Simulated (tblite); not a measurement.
**Geometry relaxation, with input and output: C$_{8}$H$_{20}$AlO$_{4}$ (charge −1) (part 1 of 4)**

System: C$_{8}$H$_{20}$AlO$_{4}$, charge −1.
Method: GFN2-xTB geometry optimisation, gas phase (tblite 0.8.0).

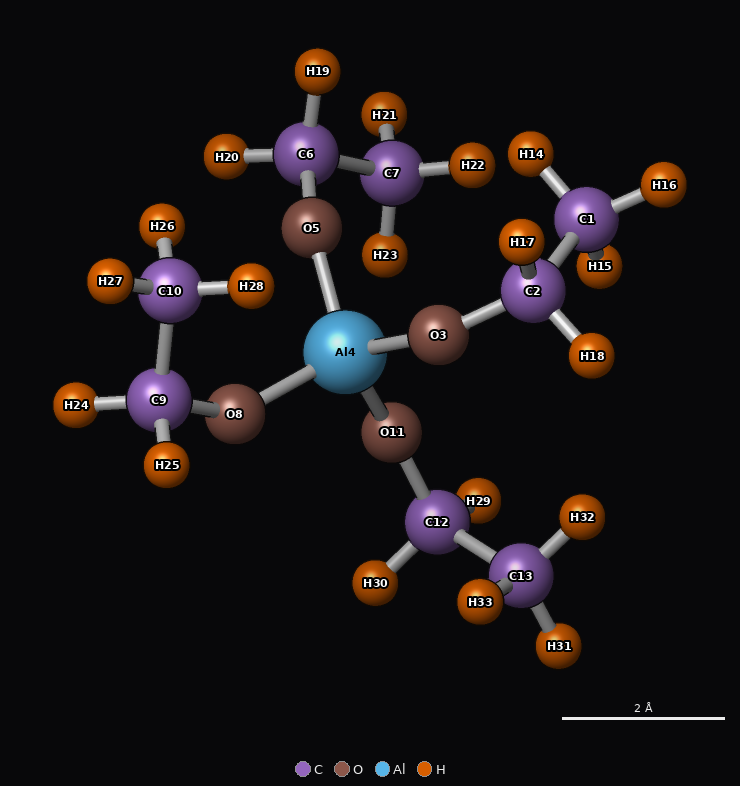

Fig. 1: The input geometry (ball-and-stick view, seen at a tilt; atoms are numbered from 1 in the order of the input). Sticks mark near contacts. Bond lengths as drawn: Al–O 1.71 to 1.75 Å, C–C 1.52 to 1.54 Å, C–H 1.08 to 1.12 Å and C–O 1.35 to 1.37 Å.

Input
```
{"job": {"kind": "relax", "xc": "GFN2-xTB", "basis": "xTB"}, "charge": -1, "multiplicity": 1}
C     -0.289700     0.491300     2.855500
C      0.266600    -0.855600     2.417900
O      0.316600    -1.020700     1.077600
Al     0.061400    -0.308400    -0.499700
O     -1.515900     0.369900    -0.564100
C     -2.385800     1.413400    -0.711400
C     -1.758000     2.767600    -0.342800
O      0.233800    -1.594900    -1.624700
C     -0.289100    -2.824600    -1.948200
C     -1.481800    -3.207900    -1.059200
O      1.194700     0.905900    -0.886400
C      2.436900     1.441000    -1.029700
C      3.451100     0.888000    -0.017900
H     -1.303000     0.586500     2.462500
H      0.302900     1.288700     2.413900
H     -0.309800     0.598800     3.954900
H     -0.344900    -1.657700     2.890400
H      1.291200    -0.967600     2.852800
H     -3.273700     1.253100    -0.060100
H     -2.744100     1.479700    -1.746500
H     -2.464800     3.589100    -0.500200
H     -1.458400     2.751400     0.706500
H     -0.862700     2.914600    -0.931800
H     -0.631300    -2.829800    -3.009900
H      0.489900    -3.597800    -1.852700
H     -2.253800    -2.446200    -1.163200
H     -1.875800    -4.183900    -1.325700
H     -1.141100    -3.195400    -0.028500
H      2.389900     2.547700    -0.900200
H      2.830500     1.263000    -2.045800
H      4.432600     1.374600    -0.140700
H      3.081000     1.044500     0.983100
H      3.553800    -0.182700    -0.190000
```

The first line tells a small driver script what to run in tblite; the rest is the geometry in Å.

Machine: 2 CPU threads, shared host.

Launch command:
```bash
OMP_NUM_THREADS=2 python <driver script> task.json out
```

Output
```
step      E/eV     max force
  0   -1227.09914    0.629
  1   -1227.12108    0.136
  2   -1227.12298    0.096
  3   -1227.12440    0.052
  4   -1227.12484    0.042
  5   -1227.12511    0.031
  6   -1227.12523    0.023
  7   -1227.12533    0.019
  8   -1227.12542    0.023
  9   -1227.12552    0.018
 10   -1227.12561    0.017
 11   -1227.12569    0.016
 12   -1227.12578    0.020
 13   -1227.12589    0.020
 14   -1227.12602    0.023
 15   -1227.12614    0.021
 16   -1227.12627    0.019
 17   -1227.12640    0.021
 18   -1227.12657    0.026
 19   -1227.12677    0.027
 20   -1227.12700    0.030
 21   -1227.12723    0.033
 22   -1227.12745    0.026
 23   -1227.12766    0.024
 24   -1227.12785    0.021
 25   -1227.12797    0.019
 26   -1227.12805    0.015
 27   -1227.12811    0.016
 28   -1227.12817    0.015
 29   -1227.12825    0.019
 30   -1227.12834    0.022
 31   -1227.12845    0.022
 32   -1227.12855    0.021
 33   -1227.12864    0.016
 34   -1227.12871    0.014
 35   -1227.12878    0.016
 36   -1227.12886    0.017
 37   -1227.12895    0.015
 38   -1227.12903    0.016
 39   -1227.12913    0.017
 40   -1227.12923    0.019
 41   -1227.12935    0.025
 42   -1227.12950    0.024
 43   -1227.12969    0.027
 44   -1227.12995    0.032
 45   -1227.13024    0.037
 46   -1227.13049    0.037
 47   -1227.13068    0.033
 48   -1227.13089    0.028
 49   -1227.13116    0.033
 50   -1227.13149    0.034
 51   -1227.13180    0.034
 52   -1227.13204    0.031
 53   -1227.13225    0.033
 54   -1227.13238    0.028
 55   -1227.13249    0.023
 56   -1227.13257    0.014
 57   -1227.13272    0.021
 58   -1227.13282    0.027
 59   -1227.13302    0.026
 60   -1227.13318    0.021
 61   -1227.13329    0.020
 62   -1227.13337    0.017
 63   -1227.13344    0.016
 64   -1227.13349    0.012
 65   -1227.13354    0.014
 66   -1227.13359    0.017
 67   -1227.13367    0.024
 68   -1227.13375    0.020
 69   -1227.13381    0.013
 70   -1227.13384    0.014
 71   -1227.13386    0.012
 72   -1227.13390    0.015
 73   -1227.13394    0.017
 74   -1227.13399    0.015
 75   -1227.13404    0.016
 76   -1227.13410    0.017
 77   -1227.13419    0.023
 78   -1227.13431    0.025
 79   -1227.13445    0.029
 80   -1227.13460    0.026
 81   -1227.13474    0.024
 82   -1227.13486    0.026
 83   -1227.13496    0.021
 84   -1227.13504    0.016
 85   -1227.13510    0.016
 86   -1227.13516    0.020
 87   -1227.13522    0.023
 88   -1227.13530    0.019
 89   -1227.13537    0.019
 90   -1227.13544    0.019
 91   -1227.13550    0.016
 92   -1227.13555    0.012
 93   -1227.13559    0.012
 94   -1227.13563    0.012
 95   -1227.13567    0.013
 96   -1227.13570    0.012
 97   -1227.13574    0.014
 98   -1227.13579    0.014
 99   -1227.13584    0.013
100   -1227.13589    0.012
101   -1227.13592    0.013
102   -1227.13596    0.014
103   -1227.13603    0.019
104   -1227.13613    0.026
105   -1227.13626    0.022
106   -1227.13641    0.024
107   -1227.13655    0.018
108   -1227.13667    0.024
109   -1227.13677    0.025
110   -1227.13685    0.015
111   -1227.13691    0.014
112   -1227.13697    0.017
113   -1227.13703    0.021
114   -1227.13708    0.016
115   -1227.13714    0.017
116   -1227.13719    0.017
117   -1227.13727    0.025
118   -1227.13737    0.028
119   -1227.13744    0.022
120   -1227.13753    0.022
121   -1227.13762    0.025
122   -1227.13770    0.022
123   -1227.13776    0.016
124   -1227.13781    0.014
125   -1227.13787    0.017
126   -1227.13792    0.016
127   -1227.13796    0.011
128   -1227.13799    0.009
```

Trajectory as extended XYZ (Å, eV, eV/Å), 25 of the 129 frames kept, from step=0 to step=128
```
33
Properties=species:S:1:pos:R:3:forces:R:3 step=0 energy=-1227.09914
C    -0.2897    0.4913    2.8555   -0.3480   0.3050   0.2700
C     0.2666   -0.8556    2.4179    0.3720  -0.2260   0.4540
O     0.3166   -1.0207    1.0776   -0.1100   0.0840  -0.5130
Al    0.0614   -0.3084   -0.4997   -0.0180  -0.1970   0.2850
O    -1.5159    0.3699   -0.5641   -0.1270   0.1220  -0.0680
C    -2.3858    1.4134   -0.7114    0.2410   0.0750   0.3530
C    -1.7580    2.7676   -0.3428   -0.1580  -0.0110   0.2770
O     0.2338   -1.5949   -1.6247   -0.1160  -0.3140  -0.1680
C    -0.2891   -2.8246   -1.9482   -0.2790   0.3240   0.0460
C    -1.4818   -3.2079   -1.0592    0.1890   0.2490  -0.0630
O     1.1947    0.9059   -0.8864    0.0880   0.1060  -0.0370
C     2.4369    1.4410   -1.0297    0.0860   0.1560   0.1370
C     3.4511    0.8880   -0.0179    0.3300  -0.0120  -0.4180
H    -1.3030    0.5865    2.4625    0.0960  -0.0100   0.0690
H     0.3029    1.2887    2.4139    0.0550  -0.0500   0.0370
H    -0.3098    0.5988    3.9549    0.0470  -0.0690  -0.3960
H    -0.3449   -1.6577    2.8904   -0.0520   0.0240  -0.0540
H     1.2912   -0.9676    2.8528   -0.0830   0.0430  -0.0240
H    -3.2737    1.2531   -0.0601    0.0140   0.0130  -0.0570
H    -2.7441    1.4797   -1.7465   -0.1140  -0.0300  -0.2510
H    -2.4648    3.5891   -0.5002    0.0930  -0.0980  -0.0360
H    -1.4584    2.7514    0.7065   -0.0590  -0.0170  -0.1060
H    -0.8627    2.9146   -0.9318    0.0380  -0.0130  -0.1320
H    -0.6313   -2.8298   -3.0099    0.1030   0.0360   0.1350
H     0.4899   -3.5978   -1.8527    0.0880  -0.1110   0.0060
H    -2.2538   -2.4462   -1.1632    0.1130  -0.0800  -0.0070
H    -1.8758   -4.1839   -1.3257   -0.0600  -0.1480  -0.0120
H    -1.1411   -3.1954   -0.0285   -0.0330  -0.0210  -0.0130
H     2.3899    2.5477   -0.9002   -0.0300  -0.0630   0.0120
H     2.8305    1.2630   -2.0458    0.0200  -0.0460  -0.0790
H     4.4326    1.3746   -0.1407   -0.2980  -0.1310   0.0670
H     3.0810    1.0445    0.9831   -0.0590   0.0280   0.2070
H     3.5538   -0.1827   -0.1900   -0.0290   0.0820   0.0770
33
Properties=species:S:1:pos:R:3:forces:R:3 step=5 energy=-1227.12511
C    -0.2961    0.4957    2.8569   -0.0040   0.0100   0.0140
C     0.2737   -0.8581    2.4275    0.0000  -0.0030   0.0000
O     0.3100   -1.0153    1.0742   -0.0030   0.0000  -0.0140
Al    0.0621   -0.3155   -0.4910    0.0040   0.0290  -0.0100
O    -1.5159    0.3736   -0.5670    0.0130   0.0060  -0.0120
C    -2.3811    1.4172   -0.7059    0.0010  -0.0130   0.0060
C    -1.7585    2.7674   -0.3353   -0.0070  -0.0080   0.0010
O     0.2282   -1.5981   -1.6302   -0.0110   0.0060   0.0100
C    -0.2946   -2.8205   -1.9469    0.0010   0.0090  -0.0040
C    -1.4778   -3.2058   -1.0608    0.0000  -0.0030   0.0010
O     1.1974    0.9093   -0.8859   -0.0010  -0.0070   0.0030
C     2.4411    1.4454   -1.0296   -0.0150  -0.0030   0.0000
C     3.4545    0.8873   -0.0250    0.0060  -0.0040  -0.0040
H    -1.3048    0.5862    2.4650    0.0020  -0.0010  -0.0030
H     0.3070    1.2852    2.4173    0.0140  -0.0080  -0.0060
H    -0.3078    0.5969    3.9430   -0.0010   0.0020   0.0170
H    -0.3470   -1.6573    2.8858    0.0050  -0.0050   0.0060
H     1.2942   -0.9646    2.8533   -0.0070   0.0170   0.0010
H    -3.2736    1.2545   -0.0627   -0.0020   0.0010   0.0000
H    -2.7484    1.4796   -1.7505   -0.0030   0.0150   0.0060
H    -2.4613    3.5846   -0.5033   -0.0020   0.0030  -0.0040
H    -1.4603    2.7510    0.7096   -0.0020   0.0030   0.0020
H    -0.8671    2.9114   -0.9375    0.0000  -0.0170  -0.0080
H    -0.6266   -2.8261   -3.0060    0.0000   0.0070  -0.0140
H     0.4878   -3.6012   -1.8533    0.0020  -0.0130   0.0010
H    -2.2482   -2.4478   -1.1646    0.0050   0.0060  -0.0080
H    -1.8759   -4.1867   -1.3245   -0.0010  -0.0170   0.0020
H    -1.1426   -3.1968   -0.0290    0.0020  -0.0080   0.0080
H     2.3889    2.5483   -0.8977    0.0080  -0.0020   0.0020
H     2.8315    1.2621   -2.0498   -0.0030   0.0130  -0.0020
H     4.4255    1.3710   -0.1383    0.0150  -0.0050  -0.0020
H     3.0831    1.0446    0.9839   -0.0040   0.0070   0.0060
H     3.5518   -0.1821   -0.1860   -0.0130  -0.0130   0.0060
33
Properties=species:S:1:pos:R:3:forces:R:3 step=11 energy=-1227.12569
C    -0.2962    0.4964    2.8593    0.0010  -0.0060  -0.0070
C     0.2728   -0.8573    2.4275    0.0030   0.0020   0.0100
O     0.3079   -1.0131    1.0739   -0.0040   0.0050   0.0100
Al    0.0623   -0.3127   -0.4916    0.0010   0.0010  -0.0020
O    -1.5142    0.3760   -0.5719   -0.0080  -0.0040  -0.0040
C    -2.3821    1.4173   -0.7051   -0.0100  -0.0040  -0.0080
C    -1.7595    2.7665   -0.3350   -0.0020   0.0010  -0.0010
O     0.2248   -1.5976   -1.6280    0.0100  -0.0020   0.0000
C    -0.2948   -2.8203   -1.9477    0.0040  -0.0040   0.0010
C    -1.4774   -3.2078   -1.0615   -0.0030  -0.0030  -0.0010
O     1.1988    0.9099   -0.8857   -0.0040  -0.0030   0.0020
C     2.4424    1.4458   -1.0293   -0.0110   0.0020  -0.0040
C     3.4552    0.8857   -0.0252   -0.0040  -0.0020  -0.0020
H    -1.3039    0.5874    2.4654   -0.0060   0.0110   0.0040
H     0.3107    1.2817    2.4175   -0.0020   0.0090   0.0080
H    -0.3080    0.5977    3.9459    0.0010   0.0000  -0.0060
H    -0.3444   -1.6587    2.8868    0.0020   0.0000  -0.0010
H     1.2933   -0.9587    2.8530    0.0140  -0.0060  -0.0020
H    -3.2740    1.2524   -0.0617    0.0030  -0.0070   0.0040
H    -2.7506    1.4841   -1.7490   -0.0120   0.0000  -0.0010
H    -2.4610    3.5842   -0.5051   -0.0010   0.0100  -0.0040
H    -1.4613    2.7521    0.7097    0.0030   0.0020   0.0070
H    -0.8686    2.9047   -0.9392    0.0080   0.0030   0.0010
H    -0.6253   -2.8233   -3.0078   -0.0030  -0.0030   0.0040
H     0.4871   -3.6021   -1.8541    0.0080   0.0070  -0.0060
H    -2.2457   -2.4481   -1.1668   -0.0090  -0.0080   0.0030
H    -1.8752   -4.1897   -1.3235   -0.0020   0.0000  -0.0080
H    -1.1426   -3.1995   -0.0291    0.0030   0.0020  -0.0060
H     2.3908    2.5481   -0.8957    0.0050   0.0110   0.0100
H     2.8302    1.2662   -2.0508    0.0110  -0.0020  -0.0030
H     4.4280    1.3659   -0.1393    0.0080  -0.0140  -0.0030
H     3.0834    1.0472    0.9831    0.0040   0.0050   0.0050
H     3.5466   -0.1848   -0.1830   -0.0050  -0.0050   0.0020
33
Properties=species:S:1:pos:R:3:forces:R:3 step=16 energy=-1227.12627
C    -0.2963    0.4974    2.8617    0.0050   0.0100   0.0060
C     0.2737   -0.8555    2.4297    0.0010   0.0080  -0.0110
O     0.3039   -1.0083    1.0755    0.0010  -0.0030  -0.0080
Al    0.0610   -0.3106   -0.4923    0.0010  -0.0010   0.0000
O    -1.5162    0.3765   -0.5817    0.0030  -0.0020  -0.0100
C    -2.3864    1.4174   -0.7061    0.0070   0.0030   0.0030
C    -1.7613    2.7663   -0.3357    0.0040  -0.0060  -0.0010
O     0.2256   -1.5988   -1.6246   -0.0020   0.0050  -0.0040
C    -0.2939   -2.8206   -1.9483    0.0020   0.0040  -0.0020
C    -1.4772   -3.2113   -1.0637    0.0070   0.0000   0.0000
O     1.1994    0.9115   -0.8863    0.0010   0.0100  -0.0060
C     2.4431    1.4480   -1.0289    0.0140  -0.0040   0.0110
C     3.4546    0.8828   -0.0255    0.0010  -0.0050   0.0040
H    -1.3039    0.5937    2.4679    0.0060  -0.0110   0.0010
H     0.3132    1.2817    2.4216   -0.0040   0.0140   0.0040
H    -0.3085    0.5992    3.9479    0.0000  -0.0020   0.0100
H    -0.3394   -1.6601    2.8893    0.0030   0.0130   0.0010
H     1.2969   -0.9541    2.8510   -0.0070  -0.0050  -0.0040
H    -3.2735    1.2460   -0.0579    0.0000   0.0150  -0.0030
H    -2.7602    1.4893   -1.7482   -0.0100  -0.0120   0.0110
H    -2.4595    3.5870   -0.5090    0.0130  -0.0100  -0.0010
H    -1.4625    2.7543    0.7093   -0.0120  -0.0040  -0.0040
H    -0.8681    2.8978   -0.9388   -0.0080   0.0120   0.0020
H    -0.6253   -2.8216   -3.0079    0.0030   0.0040  -0.0020
H     0.4908   -3.6000   -1.8580   -0.0090  -0.0080   0.0010
H    -2.2476   -2.4531   -1.1678    0.0030  -0.0060   0.0000
H    -1.8748   -4.1933   -1.3265    0.0100   0.0030  -0.0060
H    -1.1414   -3.2026   -0.0319   -0.0040  -0.0050   0.0050
H     2.3950    2.5505   -0.8895   -0.0090  -0.0140  -0.0050
H     2.8324    1.2715   -2.0513   -0.0050   0.0020   0.0140
H     4.4333    1.3509   -0.1430   -0.0100  -0.0040  -0.0070
H     3.0864    1.0532    0.9830    0.0120  -0.0030  -0.0020
H     3.5358   -0.1895   -0.1784   -0.0160   0.0000   0.0010
33
Properties=species:S:1:pos:R:3:forces:R:3 step=21 energy=-1227.12723
C    -0.2936    0.5034    2.8683    0.0020  -0.0020   0.0000
C     0.2763   -0.8482    2.4297    0.0040   0.0000   0.0030
O     0.2971   -1.0004    1.0753    0.0030   0.0140  -0.0030
Al    0.0601   -0.3060   -0.4952   -0.0060   0.0000  -0.0120
O    -1.5187    0.3760   -0.6031   -0.0020   0.0040   0.0120
C    -2.3917    1.4169   -0.7074   -0.0040  -0.0020  -0.0030
C    -1.7627    2.7637   -0.3375   -0.0010   0.0110  -0.0070
O     0.2272   -1.5986   -1.6215    0.0030  -0.0030  -0.0040
C    -0.2914   -2.8193   -1.9500   -0.0050   0.0010   0.0000
C    -1.4739   -3.2172   -1.0674   -0.0060   0.0000   0.0000
O     1.1991    0.9174   -0.8891   -0.0080  -0.0140   0.0090
C     2.4459    1.4499   -1.0243   -0.0250   0.0020  -0.0080
C     3.4534    0.8746   -0.0241   -0.0080  -0.0020   0.0020
H    -1.3008    0.5995    2.4734    0.0030  -0.0050   0.0020
H     0.3150    1.2910    2.4323   -0.0040   0.0060   0.0090
H    -0.3088    0.6004    3.9552    0.0090  -0.0060  -0.0050
H    -0.3305   -1.6548    2.8937   -0.0210   0.0110  -0.0040
H     1.3015   -0.9485    2.8448    0.0100   0.0150  -0.0070
H    -3.2719    1.2429   -0.0508    0.0100   0.0010   0.0250
H    -2.7830    1.4920   -1.7424    0.0110   0.0030  -0.0180
H    -2.4528    3.5887   -0.5169   -0.0330   0.0030   0.0010
H    -1.4703    2.7549    0.7090    0.0050  -0.0130  -0.0010
H    -0.8681    2.8928   -0.9380    0.0220  -0.0100   0.0000
H    -0.6241   -2.8163   -3.0092    0.0030   0.0060  -0.0030
H     0.4931   -3.5998   -1.8644   -0.0020   0.0030   0.0040
H    -2.2494   -2.4646   -1.1697    0.0070   0.0160  -0.0040
H    -1.8674   -4.1989   -1.3361    0.0160  -0.0140   0.0010
H    -1.1413   -3.2109   -0.0343    0.0030  -0.0090  -0.0020
H     2.3986    2.5506   -0.8794    0.0050   0.0170   0.0080
H     2.8359    1.2801   -2.0466    0.0040  -0.0130  -0.0100
H     4.4397    1.3221   -0.1542    0.0010  -0.0070  -0.0080
H     3.0980    1.0619    0.9853    0.0050  -0.0090   0.0210
H     3.5086   -0.2001   -0.1697   -0.0010  -0.0080   0.0050
```

The GFN2-xTB geometry optimisation behind this (33 atoms in its input) needed 1.7 s on 2 threads of Intel Xeon Platinum 8581C, with a peak memory of 0.18 GiB. The machine was shared with other jobs.
